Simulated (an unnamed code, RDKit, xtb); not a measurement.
# Isomers of C3H8N2Si, a sample narrowed down, part 2 of 2

Which of a sample of isomers of C3H8N2Si is the most stable in the gas at 298.15 K, and what are its properties? The sample is small against all isomers, and the most stable one of this formula need not be in it.

xtb, the unnamed code and PySCF; isolated molecules. Earlier steps stand in the parts before.

### 7 Are they minima? Harmonic frequencies

The lowest few in one piece go on as finalists (c830a drops out). In this search the thermal terms come from GFN2-xTB at its own nearest minimum. The first, c968b:

The input, start.xyz:

```xyz
14
c968b
C     -0.376271    -1.421969     0.574315
C     -0.816184    -1.169739     1.948035
C     -0.915761     0.337296     2.277186
N      0.007177    -1.557035    -0.524776
N      0.884411     1.631683     0.299520
Si     0.684224     1.338816     2.005696
H     -0.090235    -1.668072     2.626835
H     -1.789378    -1.684623     2.101123
H     -1.719337     0.807275     1.672418
H     -1.212975     0.441077     3.342192
H      0.560413     2.676775     2.682325
H      1.784306     0.569855     2.715719
H      1.583379     2.321334     0.010785
H      0.916981     0.816475    -0.322683
```

Command:

```
$ xtb start.xyz --gfn 2 --ohess tight
```

What it wrote (excerpt; [...] marks lines left out):

```text
* xtb version 6.7.1
[...]
          :  # basis functions                  38          :
[...]
          :  # electrons                        34          :
[...]
          :  Hamiltonian                  GFN2-xTB          :
[...]
          :  net charge                          0          :
          :  unpaired electrons                  0          :
[...]
   *** convergence criteria satisfied after 13 iterations ***
[...]
   *** GEOMETRY OPTIMIZATION CONVERGED AFTER 13 ITERATIONS ***
[...]
   *** convergence criteria satisfied after 3 iterations ***
[...]
         ::                     SUMMARY                     ::
         :::::::::::::::::::::::::::::::::::::::::::::::::::::
         :: total energy             -18.048318501427 Eh    ::
         :: gradient norm              0.000302072890 Eh/a0 ::
         :: HOMO-LUMO gap              5.054964518919 eV    ::
         ::.................................................::
         :: SCC energy               -18.338945352871 Eh    ::
         :: -> isotropic ES            0.032404941437 Eh    ::
         :: -> anisotropic ES          0.006332803925 Eh    ::
         :: -> anisotropic XC          0.019664898652 Eh    ::
         :: -> dispersion             -0.009471225988 Eh    ::
         :: repulsion energy           0.290626851443 Eh    ::
         :: add. restraining           0.000000000000 Eh    ::
         :: total charge              -0.000000000000 e     ::
         :::::::::::::::::::::::::::::::::::::::::::::::::::::
[...]
        17        2.0000           -0.3913614             -10.6495 (HOMO)
        18                         -0.2055947              -5.5945 (LUMO)
[...]
molecular dipole:
                 x           y           z       tot (Debye)
 q only:        0.243       0.448       0.654
   full:       -0.014       0.169       0.984       2.537
molecular quadrupole (traceless):
[...]
          | TOTAL ENERGY              -18.048318501425 Eh   |
          | TOTAL ENTHALPY            -17.933680919579 Eh   |
          | TOTAL FREE ENERGY         -17.975398332078 Eh   |
          | GRADIENT NORM               0.000302056769 Eh/α |
[...]
```

### 8 Thermal terms of the finalists

As xtb prints them, at 298.15 K, with its own treatment of low modes:

| label | SMILES | spin | lowest mode (cm⁻¹) | zero-point (kcal/mol) | G − E (kcal/mol) |
| --- | --- | --- | --- | --- | --- |
| c968b | N#CCC[SiH2]N | singlet | 53 | 66.1 | 45.8 |
| c927b | CCN[SiH2]C#N | singlet | 49 | 66.6 | 45.9 |
| c266d | CN[SiH2]CC#N | singlet | 44 | 66.0 | 45.2 |
| c526a | C=C/C=N/[SiH2]N | singlet | 56 | 64.9 | 44.1 |
| c585a | C=C/C=N\[SiH2]N | singlet | 39i | 64.9 | 44.9 |

c585a keeps an imaginary mode, a small one that points to a nearly free motion; the harmonic terms are rough for it.

### 9 The final energy

Single points at CCSD(T)/def2-SVP + MP2/def2-TZVPP - MP2/def2-SVP on the refined geometries decide the order.

c968b, CCSD(T)/def2-SVP:

The input, input.yaml:

```yaml
crystal:
  periodic: [false, false, false]
  atoms:
    - symbol: C
      position_ang: [-0.376271, -1.421969, 0.574315]
    - symbol: C
      position_ang: [-0.816184, -1.169739, 1.948035]
    - symbol: C
      position_ang: [-0.915761, 0.337296, 2.277186]
    - symbol: N
      position_ang: [0.007177, -1.557035, -0.524776]
    - symbol: N
      position_ang: [0.884411, 1.631683, 0.299520]
    - symbol: Si
      position_ang: [0.684224, 1.338816, 2.005696]
    - symbol: H
      position_ang: [-0.090235, -1.668072, 2.626835]
    - symbol: H
      position_ang: [-1.789378, -1.684623, 2.101123]
    - symbol: H
      position_ang: [-1.719337, 0.807275, 1.672418]
    - symbol: H
      position_ang: [-1.212975, 0.441077, 3.342192]
    - symbol: H
      position_ang: [0.560413, 2.676775, 2.682325]
    - symbol: H
      position_ang: [1.784306, 0.569855, 2.715719]
    - symbol: H
      position_ang: [1.583379, 2.321334, 0.010785]
    - symbol: H
      position_ang: [0.916981, 0.816475, -0.322683]
basis:
  gaussian: {orbitals: def2-SVP}
total_charge: 0
correlation: {method: ccsd_t, frozen_orbitals: {"N": 1, C: 1, Si: 5, H: 0}}
```

Command:

```
$ dft run input.yaml --threads 2 --pin off --max-ram 4350MiB --events-out events.jsonl --progress --plain --runs-dir runs
```

What it wrote (excerpt; [...] marks lines left out):

```text
Warning: RAYON_NUM_THREADS=2 ignored (pool sized by the plan → 2); use --threads N
Functional definition: HF
  name "HF"
[...]
1307 factors; integrals over basis functions are off by at most 1.1e-3 eV
[...]
mean field -14036.98037235 eV, -515.8495140769 hartree, gradient 1.8e-6 eV, S^2 0.000000; 0 other end points of the search recorded, 0 dependent functions left out
10 core orbitals not correlated: weight in the atoms' cores, before any rotation towards them, 1.000 or more for the frozen orbitals, at most 0.000 for the correlated occupied ones
reference -14036.98037235 eV, -515.8495140769 hartree; 17, 17 occupied and 101, 101 virtual orbitals, 1307 factors
second order -22.79155648 eV of doubles, -0.00000000 eV of singles
cycle   1  -23.41531131 eV  change   -6.2e-1 eV  update   1.2e-1
[...]
cycle   9  -24.28266846 eV  change    1.3e-5 eV  update   1.6e-5
perturbative correction -0.83553391 eV, -0.0307053049 hartree
Total energy: -14062.09857472 eV, -516.7725909883 hartree
```

Run time: 23 s. Hardware: 2 threads of Intel Xeon at 2.70GHz, shared host; peak memory 0.83 GiB.

### 10 c968b at MP2/def2-TZVPP

The input, input.yaml:

```yaml
crystal:
  periodic: [false, false, false]
  atoms:
    - {symbol: C, position_ang: [-0.376271, -1.421969, 0.574315]}
    - {symbol: C, position_ang: [-0.816184, -1.169739, 1.948035]}
    - {symbol: C, position_ang: [-0.915761, 0.337296, 2.277186]}
    - {symbol: "N", position_ang: [0.007177, -1.557035, -0.524776]}
    - {symbol: "N", position_ang: [0.884411, 1.631683, 0.299520]}
    - {symbol: Si, position_ang: [0.684224, 1.338816, 2.005696]}
    - {symbol: H, position_ang: [-0.090235, -1.668072, 2.626835]}
    - {symbol: H, position_ang: [-1.789378, -1.684623, 2.101123]}
    - {symbol: H, position_ang: [-1.719337, 0.807275, 1.672418]}
    - {symbol: H, position_ang: [-1.212975, 0.441077, 3.342192]}
    - {symbol: H, position_ang: [0.560413, 2.676775, 2.682325]}
    - {symbol: H, position_ang: [1.784306, 0.569855, 2.715719]}
    - {symbol: H, position_ang: [1.583379, 2.321334, 0.010785]}
    - {symbol: H, position_ang: [0.916981, 0.816475, -0.322683]}
basis:
  gaussian:
    orbitals: def2-TZVPP
correlation:
  method: mp2
  frozen_orbitals: {"N": 1, C: 1, Si: 5, H: 0}
```

Command:

```
$ dft run input.yaml --threads 2 --pin off --max-ram 4350MiB --events-out events.jsonl --progress --plain --runs-dir runs
```

What it wrote:

```text
Warning: RAYON_NUM_THREADS=2 ignored (pool sized by the plan → 2); use --threads N
[... 2 set-up lines as earlier in the session ...]
  exchange = exact_x
  correlation = 0
1814 factors; integrals over basis functions are off by at most 1.1e-3 eV
mean field evaluation 1: about -14041.1023 eV, gradient 4.7e1 eV
mean field evaluation 2: about -14041.4426 eV, gradient 4.7e1 eV
mean field evaluation 4: about -14046.8188 eV, gradient 6.6e0 eV
mean field evaluation 8: about -14046.9626 eV, gradient 4.8e-1 eV
mean field -14046.96367618 eV, -516.2163937256 hartree, gradient 2.2e-6 eV, S^2 0.000000; 0 other end points of the search recorded, 0 dependent functions left out
10 core orbitals not correlated: weight in the atoms' cores, before any rotation towards them, 1.000 or more for the frozen orbitals, at most 0.000 for the correlated occupied ones
reference -14046.96367618 eV, -516.2163937256 hartree; 17, 17 occupied and 282, 282 virtual orbitals, 1814 factors
second order -27.95083988 eV of doubles, -0.00000000 eV of singles
Total energy: -14074.91451606 eV, -517.2435681455 hartree
```

Wall time 11 s (2 threads of Intel Xeon at 2.70GHz, shared host); peak memory 0.95 GiB.

### 11 c927b at CCSD(T)/def2-SVP

The input, input.yaml:

```yaml
crystal:
  periodic: [false, false, false]
  atoms:
    - {symbol: C, position_ang: [-0.505314, -1.678031, -1.977298]}
    - {symbol: C, position_ang: [-0.122345, -1.925406, -0.515963]}
    - {symbol: C, position_ang: [0.246143, 1.769666, -0.545857]}
    - {symbol: "N", position_ang: [-0.662830, -0.949259, 0.430329]}
    - {symbol: "N", position_ang: [0.292801, 2.485336, -1.476160]}
    - {symbol: Si, position_ang: [0.129866, 0.524630, 0.864152]}
    - {symbol: H, position_ang: [-1.607445, -1.699267, -2.108131]}
    - {symbol: H, position_ang: [-0.074338, -2.457401, -2.638749]}
    - {symbol: H, position_ang: [-0.144358, -0.689211, -2.326146]}
    - {symbol: H, position_ang: [-0.446470, -2.944828, -0.207693]}
    - {symbol: H, position_ang: [0.984736, -1.920795, -0.411639]}
    - {symbol: H, position_ang: [-1.686002, -0.954697, 0.481804]}
    - {symbol: H, position_ang: [-0.655111, 1.197838, 1.946393]}
    - {symbol: H, position_ang: [1.551373, 0.245355, 1.246984]}
basis:
  gaussian:
    orbitals: def2-SVP
correlation:
  method: ccsd_t
  frozen_orbitals: {"N": 1, C: 1, Si: 5, H: 0}
```

Command:

```
$ dft run input.yaml --threads 2 --pin off --max-ram 4350MiB --events-out events.jsonl --progress --plain --runs-dir runs
```

What it wrote (excerpt; [...] marks lines left out):

```text
Warning: RAYON_NUM_THREADS=2 ignored (pool sized by the plan → 2); use --threads N
[... 2 set-up lines as earlier in the session ...]
[...]
1306 factors; integrals over basis functions are off by at most 1.4e-3 eV
[...]
mean field -14037.03837645 eV, -515.8516456881 hartree, gradient 1.8e-6 eV, S^2 0.000000; 0 other end points of the search recorded, 0 dependent functions left out
10 core orbitals not correlated: weight in the atoms' cores, before any rotation towards them, 1.000 or more for the frozen orbitals, at most 0.000 for the correlated occupied ones
reference -14037.03837645 eV, -515.8516456881 hartree; 17, 17 occupied and 101, 101 virtual orbitals, 1306 factors
second order -22.71627907 eV of doubles, -0.00000000 eV of singles
cycle   1  -23.34768514 eV  change   -6.3e-1 eV  update   1.2e-1
[...]
cycle   9  -24.24388075 eV  change    4.4e-6 eV  update   2.8e-5
perturbative correction -0.83367745 eV, -0.0306370812 hartree
Total energy: -14062.11593465 eV, -516.7732289537 hartree
```

Run time: 20 s. Hardware: 2 threads of Intel Xeon at 2.70GHz, shared host; peak memory 0.83 GiB.

For c526a, c585a the log finds that unrestricted Hartree-Fock orbitals lie lower, a sign to watch the closed-shell reference there.

### 12 Putting it together

Energies in kcal/mol from c968b; G adds the thermal terms to the CCSD(T)/def2-SVP + MP2/def2-TZVPP - MP2/def2-SVP energy. The columns left of the relaxed level are at the tight-binding geometries.

| label | SMILES | spin | GFN2-xTB | HF/STO-3G | r2SCAN-D4/def2-SVP | PBE-D3(BJ)/def2-SVP | HF/def2-SVP | MP2/def2-SVP | CCSD(T)/def2-SVP + MP2/def2-TZVPP - MP2/def2-SVP | G | share at equilibrium | T1 |
| --- | --- | --- | --- | --- | --- | --- | --- | --- | --- | --- | --- | --- |
| c968b | N#CCC[SiH2]N | singlet | 0.0 | 0.0 | 0.0 | 0.0 | 0.0 | 0.0 | 0.0 | 0.0 | 97.3 % | 0.011 |
| c927b | CCN[SiH2]C#N | singlet | 2.5 | -9.3 | 3.2 | 2.3 | -1.3 | 0.4 | 2.0 | 2.1 | 2.7 % | 0.011 |
| c526a | C=C/C=N/[SiH2]N | singlet | -0.7 | 37.6 | 7.3 | 5.7 | 7.2 | 14.3 | 7.7 | 5.9 | < 0.1 % | 0.013 |
| c266d | CN[SiH2]CC#N | singlet | -3.0 | -0.7 | 5.7 | 5.3 | 4.3 | 6.7 | 7.6 | 7.1 | < 0.1 % | 0.012 |
| c585a | C=C/C=N\[SiH2]N | singlet | -1.8 | 38.3 | 8.0 | 8.1 | 10.3 | 17.7 | 10.4 | 9.5 | < 0.1 % | 0.013 |

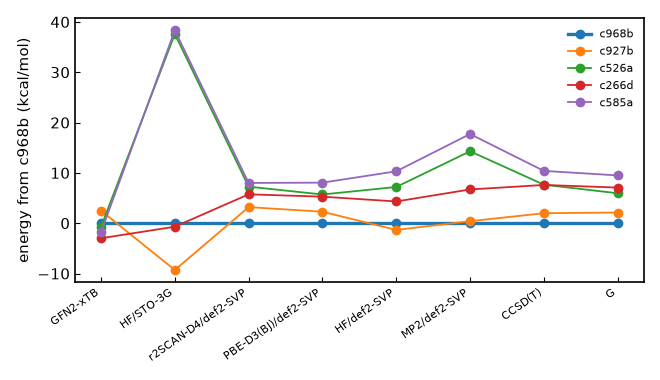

The finalists at each level, measured from c968b.

Lowest found: c968b, `N#CCC[SiH2]N`, a singlet. Bond lengths: C1–C2 1.464 Å, C2–C3 1.546 Å, C1–N4 1.172 Å, C3–Si6 1.907 Å, N5–Si6 1.743 Å, C2–H7 1.112 Å, C2–H8 1.112 Å, C3–H9 1.110 Å, C3–H10 1.111 Å, Si6–H11 1.504 Å, Si6–H12 1.518 Å, N5–H13 1.023 Å, N5–H14 1.026 Å. Some angles: C1–C2–C3 112.8°, C2–C1–N4 176.4°, C2–C3–Si6 115.3°, C3–Si6–N5 108.9°, C1–C2–H7 107.4°, C1–C2–H8 108.2°, C3–C2–H7 110.4°, C3–C2–H8 111.5°, C2–C3–H9 110.1°, C2–C3–H10 108.2°.

```xyz
14

C    -0.3763   -1.4220    0.5743
C    -0.8162   -1.1697    1.9480
C    -0.9158    0.3373    2.2772
N     0.0072   -1.5570   -0.5248
N     0.8844    1.6317    0.2995
Si    0.6842    1.3388    2.0057
H    -0.0902   -1.6681    2.6268
H    -1.7894   -1.6846    2.1011
H    -1.7193    0.8073    1.6724
H    -1.2130    0.4411    3.3422
H     0.5604    2.6768    2.6823
H     1.7843    0.5699    2.7157
H     1.5834    2.3213    0.0108
H     0.9170    0.8165   -0.3227
```

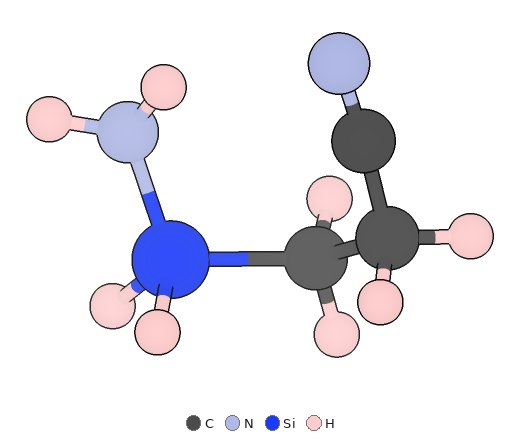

The lowest structure found, seen from a chosen angle (carbon dark grey, nitrogen light blue, silicon blue, hydrogen pink).

### 13 What came out

This closing draws on all 2 parts.

| quantity | value |
| --- | --- |
| lowest structure found | N#CCC[SiH2]N, singlet |
| next finalist | CCN[SiH2]C#N, singlet, 2.1 kcal/mol higher in G |
| share at equilibrium, among the finalists | 97.3 % |
| funnel | 42 starts, 41 minima at GFN2-xTB, 18 screening runs, 6 relaxed, 5 ranked |

**Reading.** `N#CCC[SiH2]N` comes out lowest. The margin, 2.1 kcal/mol, is modest. r2SCAN-D4/def2-SVP, PBE-D3(BJ)/def2-SVP and MP2/def2-SVP already put its bonding pattern lowest among the structures in one piece; GFN2-xTB favours the singlet [SiH3]N1CCC=N1 (c055a, not a finalist); HF/STO-3G and HF/def2-SVP favour the singlet CCN[SiH2]C#N. 13 minima inside the window were never screened. The search is not exhaustive (a finite list of starts, one conformer a finalist), so a lower isomer can't be ruled out. Only 14 drawn patterns were tried, so whole families of isomers are missing, and the result ranks this sample alone.
